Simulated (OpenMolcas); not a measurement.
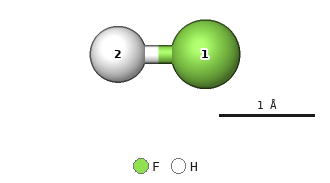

Figure 1. The input geometry (ball-and-stick view, seen at a tilt; atoms are numbered from 1 in the order of the input). Bond lengths as drawn: F–H 0.92 Å.

Single-point calculation of HF (charge +1)

System: HF, charge +1, multiplicity 2.
Method: NEVPT2/pcseg-0 (OpenMolcas 26.06).

The geometry is that of the parent species in another charge or spin state. The geometry comes from this level: PBE0-D4/def2-TZVP.

### The input
```
&GATEWAY
  BasLib=$CurrDir
  Coord
  2
  angstrom
  F       -0.390000       0.144600      -0.196400
  H        0.390000      -0.144600       0.196400
  Basis=pcseg-0
  Group=NoSym

&SEWARD

&RASSCF
  FileOrb=$CurrDir/step2.RasOrb
  Spin=2
  Nactel=7 0 0
  Inactive=1
  Ras2=5
  OrbListing=Nothing
  OrbAppear=Compact

&CASPT2
  PC-NEVPT2
  Frozen=1
```

Launched with:
```bash
export MOLCAS_MEM=1860
pymolcas step6.inp > step6.log
```

### Output
```
--- Start Module: gateway ---

                                              &GATEWAY

                       available to each process: 1.9 GB of memory, 1 thread

 Basis Set     1 Label: F.PCSEG-0
 Basis set is read from library:.
 basistype.tbl is not found

 Basis Set     2 Label: H.PCSEG-0
 Basis set is read from library:.
 basistype.tbl is not found

++    Symmetry information:
      ---------------------

                    Character Table for C1

                             E
                    a        1  x, y, xy, Rz, z, xz, Ry, yz, Rx, I
--

++    Basis set information:
      ----------------------

      Basis set label: F.PCSEG-0.........

      Electronic valence basis set:
      ------------------
      Associated Effective Charge   9.000000 au
      Associated Actual Charge      9.000000 au
      Nuclear Model: Point charge

      Shell  nPrim  nBasis  Cartesian Spherical Contaminant
         s       6       3        X
         p       3       2        X

      Basis set label: H.PCSEG-0.........

      Electronic valence basis set:
      ------------------
      Associated Effective Charge   1.000000 au
      Associated Actual Charge      1.000000 au
      Nuclear Model: Point charge

      Shell  nPrim  nBasis  Cartesian Spherical Contaminant
         s       3       2        X
--

++    Molecular structure info:
      -------------------------

                    ************************************************
                    **** Cartesian Coordinates / bohr, angstrom ****
                    ************************************************

     Center  Label                x              y              z                     x              y              z
        1      F1              -0.736993       0.273254      -0.371142             -0.390000       0.144600      -0.196400
        2      H2               0.736993      -0.273254       0.371142              0.390000      -0.144600       0.196400
--

            Nuclear Potential Energy              5.17695231 au

--- Stop Module: gateway /rc=_RC_ALL_IS_WELL_ ---

--- Start Module: seward ---

                                              &SEWARD

                       available to each process: 1.9 GB of memory, 1 thread

               SEWARD will generate:
                  Multipole Moment integrals up to order  2
                  Kinetic Energy integrals
                  Nuclear Attraction integrals (point charge)
                  One-Electron Hamiltonian integrals
                  Velocity integrals
                  Orbital angular momentum around ( -0.6627   0.2457  -0.3337 )
                  Velocity quadrupole around ( -0.6627   0.2457  -0.3337 )
                  Two-Electron Repulsion integrals

                   Integrals are discarded if absolute value <: 1.00E-14
                   Integral cutoff threshold is set to       <: 1.00E-16

            Nuclear Potential Energy              5.17695231 au

      Basis set specifications :
      Symmetry species         a
      Basis functions           11

--- Stop Module: seward /rc=_RC_ALL_IS_WELL_ ---
--- Module seward spent 1 second ---

--- Start Module: rasscf ---

                                              &RASSCF

                       available to each process: 1.9 GB of memory, 1 thread

      Header of the ONEINT file:
      --------------------------

      OrdInt status: non-squared

      Cartesian coordinates in angstrom:
      -----------------------------------------------------
      No.  Label        X            Y            Z
      -----------------------------------------------------
       1   F1        -0.39000000   0.14460000  -0.19640000
       2   H2         0.39000000  -0.14460000   0.19640000
      -----------------------------------------------------
      Nuclear repulsion energy =    5.17695231

++    Wave function specifications:
      -----------------------------

      Number of closed shell electrons           2
      Number of electrons in active shells       7
      Max number of holes in RAS1 space          0
      Max nr of electrons in RAS3 space          0
      Number of inactive orbitals                1
      Number of active orbitals                  5
      Number of secondary orbitals               5
      Spin quantum number                      0.5
      State symmetry                             1
--

++    Orbital specifications:
      -----------------------

      Symmetry species                           1
                                                 a
      Frozen orbitals                            0
      Inactive orbitals                          1
      Active orbitals                            5
      RAS1 orbitals                              0
      RAS2 orbitals                              5
      RAS3 orbitals                              0
      Secondary orbitals                         5
      Deleted orbitals                           0
      Number of basis functions                 11
--

++    CI expansion specifications:
      ----------------------------

      Number of CSFs                            40
      Number of determinants                    50
      Number of root(s) required                 1
      Root chosen for geometry opt.              1
      CI root used                               1

      highest root included in the CI            1
      max. size of the explicit Hamiltonian     40
--

++    Optimization specifications:
      ----------------------------

      RASSCF algorithm: Conventional
      Maximum number of macro iterations       200
      Maximum number of SX iterations          100
      Threshold for RASSCF energy            1.000E-08
      Threshold for max MO rotation          1.000E-01
      Threshold for max BLB element          1.000E-04
      Level shift parameter                  5.000E-01
      Make Quasi-Newton update
--

      The MO-coefficients are taken from the file:
      step2.RasOrb
      Title: RASSCF average (pseudo-natural) orbitals

      Total molecular charge    1.00

      ************************************************************************************************************************
      *                                            Wave function control section                                             *
      ************************************************************************************************************************

                                         RASSCF iterations: Energy and convergence statistics
                                         ----------------------------------------------------

          iter iter root      energy       change     param      element    value   shift minimum  type update hh:mm:ss
 Nr of preliminary CI iterations:   1
        1   1    3    1   -99.19671036    0.00E+00  -3.68E-06    1   7 1 -8.05E-07   0.00   0.00    SX    NO    0:00:00
        2   1    2    1   -99.19671036   -1.14E-12   8.55E-07    3   7 1 -2.45E-07   0.00   0.00    SX    NO    0:00:00
        3   1    2    1   -99.19671036    4.55E-13  -2.51E-07    3   7 1 -8.41E-08   0.00   0.00    SX    NO    0:00:00
        4   1    1    1   -99.19671036   -4.83E-13   0.00E+00    3   7 1 -3.70E-08   0.00   0.00    SX    NO    0:00:00
      Convergence after  4 iterations
        5   1    1    1   -99.19671036    1.14E-13   0.00E+00    3   7 1 -3.70E-08   0.00   0.00    SX    NO    0:00:00

      ************************************************************************************************************************
                                                      Wave function printout:
                       occupation of active orbitals, and spin coupling of open shells (u,d: Spin up or down)
      ************************************************************************************************************************

      Note: transformation to natural orbitals
      has been made, which may change the order of the CSFs.

      printout of CI-coefficients larger than  0.05 for root  1
      energy=     -99.196710
      conf/sym  11111     Coeff  Weight
             1  222u0  -0.99556 0.99113
            22  202u2  -0.08768 0.00769

      Natural orbitals and occupation numbers for root  1
      sym 1:   1.999685   1.983768   1.999830   1.000000   0.016716

      ************************************************************************************************************************
      *                                                    Final results                                                     *
      ************************************************************************************************************************

++    Final optimization conditions:
      ------------------------------

      Average CI energy                             -99.19671036
      RASSCF energy for state  1                    -99.19671036
      Super-CI energy                                 0.00000000
      RASSCF energy change                            0.00000000
      Max change in MO coefficients               0.000E+00
      Max non-diagonal density matrix element     0.000E+00
      Maximum BLB matrix element                 -3.701E-08
      (orbital pair   3,   7 in symmetry   1)
      Norm of electronic gradient            6.327E-08
--

      Final state energy(ies):
      ------------------------

::    RASSCF root number  1 Total energy:    -99.19671036
      Von Neumann Entropy (Root   1) =  0.56970

      Mulliken population analysis for root number:  1
      -----------------------------------------------

++    Molecular charges:
      ------------------

      Mulliken charges per centre
      ---------------------------

                F1      H2
      Total    8.6124  0.3876

      N-E      0.3876  0.6124

      Total electronic charge=    9.000000

      Total            charge=    1.000000
--

      Expectation values of various properties for root number:  1
      -----------------------------------------------------------

++    Molecular properties:
      ---------------------

      Charge (e):
                      =    1.0000
      Dipole Moment (debye):
      Origin of the operator (angstrom)=   -0.3507    0.1300   -0.1766
                   X=  2.2325E+00               Y= -8.2776E-01               Z=  1.1243E+00           Total=  2.6331E+00
      Center of Charge (angstrom)
                     X=    0.11409395               Y=   -0.04230253               Z=    0.05745654
      Quadrupole Moment (debye*angstrom):
      Origin of the operator (angstrom)=   -0.3507    0.1300   -0.1766
                  XX= -2.6468E+00              XY= -7.3287E-01              XZ=  8.4853E-01              YY= -3.8684E+00
                  YZ=  4.1218E-02              ZZ= -3.6024E+00
      In traceless form (debye*angstrom)
                  XX=  1.0886E+00              XY= -1.0993E+00              XZ=  1.2728E+00              YY= -7.4380E-01
                  YZ=  6.1828E-02              ZZ= -3.4479E-01
--

      Mulliken spin population analysis for root number:  1
      ---------------------------------------------------

++    Molecular charges:
      ------------------

      Mulliken spin population per centre
      ---------------------------

                F1      H2
      Total    1.0214 -0.0214

      Total electronic spin=    1.000000
--

      Average orbitals are written to the RASORB file
      Natural orbitals for root   1 are written to the RASORB.1 file
      Spin density orbitals for root   1 are written to the SPDORB.1 file

--- Stop Module: rasscf /rc=_RC_ALL_IS_WELL_ ---

--- Start Module: caspt2 ---

                                              &CASPT2

                       available to each process: 1.9 GB of memory, 1 thread

 ###############################################################################
 ###    WARNING: User changed nr of frozen orbitals.                         ###
 ###############################################################################

++    Wave function specifications:
      -----------------------------

      Number of closed shell electrons           0
      Number of electrons in active shells       7
      Max number of holes in RAS1 space          0
      Max number of electrons in RAS3 space      0
      Number of inactive orbitals                0
      Number of active orbitals                  5
      Number of secondary orbitals               5
      Spin quantum number                      0.5
      State symmetry                             1
      Number of CSFs                            40
      Number of CASSCF root(s) available         1
      NEVPT2 state passed to geometry opt.       1
      A file JOBMIX will be created
      This is a CASSCF or RASSCF reference function
--

++    Orbital specifications:
      -----------------------

      Symmetry species                           1
                                                 a
      Frozen orbitals                            1
      Inactive orbitals                          0
      Active orbitals                            5
      Secondary orbitals                         5
      Deleted orbitals                           0
      Number of basis functions                 11
--

++    NEVPT2 specifications:
      ----------------------

      Type of calculation                        SS-NEVPT2
      Internal contraction for energies          partially and strongly contracted
                                                 (PC-NEVPT2 and SC-NEVPT2)
      Denominator threshold for SC-NEVPT2        1.00E-09
      Fock operator                              state-specific
      0th-order Hamiltonian                      DYALL
      IPEA shift                                 0.00
      Real shift                                 0.00
      Imaginary shift                            0.00
      The input orbitals will be transformed to quasi-canonical
--

--------------------------------------------------------------------------------
 Estimated memory requirements:
  POLY3 :                   252280
  RHS:                      259325
  SIGMA :                   252500
  PRPCTL:                        0
 Available workspace:    232489446

++ NEVPT2 computation for group   1

********************************************************************************
 Multi-State initialization phase begins for group   1
--------------------------------------------------------------------------------
********************************************************************************
 Compute H0 matrices for state    1
--------------------------------------------------------------------------------
--------------------------------------------------------------------------------
 H0 matrices have been computed.

********************************************************************************
  NEVPT2 EQUATION SOLUTION
--------------------------------------------------------------------------------

  Total nr of NEVPT2 parameters:
   Before reduction:         950
   After  reduction:         680

 Variance of |WF0>:       0.4010190811
-----------------------------------------------------------------------------------------------------------------------------

  FINAL PC-NEVPT2 RESULT:

      Reference energy:         -99.1967103579
      E2 (Non-variational):      -0.0688370413
      E2 (Variational):          -0.0688370413
      Total energy:             -99.2655473992
      Residual norm:              0.0000000000
      Reference weight:           0.98760

      Contributions to the PC-NEVPT2 correlation energy
      Active & Virtual Only:         -0.0688370413
      One Inactive Excited:           0.0000000000
      Two Inactive Excited:           0.0000000000

  FINAL SC-NEVPT2 RESULT:

      Reference energy:         -99.1967103579
      E2 (Non-variational):      -0.0679243957
      E2 (Variational):          -0.0679243957
      Total energy:             -99.2646347536
      Residual norm:              0.0000000000
      Reference weight:           0.98817

      Contributions to the SC-NEVPT2 correlation energy
      Active & Virtual only:         -0.0679243957
      One Inactive Excited:           0.0000000000
      Two Inactive Excited:           0.0000000000

++ Denominators, etc.
--------------------------------------------------------------------------------------------------------------
 Report on small energy denominators, large coefficients, and large energy contributions.
CASE  SYMM ACTIVE-MIX  NON-ACTIVE INDICES          DENOMINATOR     RHS VALUE       COEFFICIENT     CONTRIBUTION
ATVX     1  Mu1.0024  Se1.009                       4.17760418      0.18656296     -0.04465788     -0.00833151
ATVX     1  Mu1.0027  Se1.010                       4.30289853     -0.13142408      0.03054315     -0.00401411
BVATP    1  Mu1.0001  Se1.009 Se1.009               6.51268348      0.19959066     -0.03064645     -0.00611675
BVATM    1  Mu1.0003  Se1.010 Se1.009               6.62340491     -0.17226304      0.02600823     -0.00448026
--

   (Skipping property calculation,
    use PROP keyword to activate)
--

  Total PC-NEVPT2 energies:
::    PC-NEVPT2 Root  1     Total energy:    -99.26554740

  A NEW JOBIPH FILE NAMED 'JOBMIX' IS PREPARED.
********************************************************************************
--- Stop Module: caspt2 /rc=_RC_ALL_IS_WELL_ ---

.##################.
.# Happy landing! #.
.##################.

    Timing: Wall=2.55 User=1.95 System=0.58
```

### Summary

| quantity | value |
| --- | --- |
| outcome | converged |
| total energy | −99.265547 hartree |
| basis functions | 11 |
| hardware | 1 thread of Intel Xeon @ 2.50GHz (Skylake/Cascade Lake), 12 GiB of memory available, shared host |
| wall time | 2.9 s |
| peak memory | 0.37 GiB |
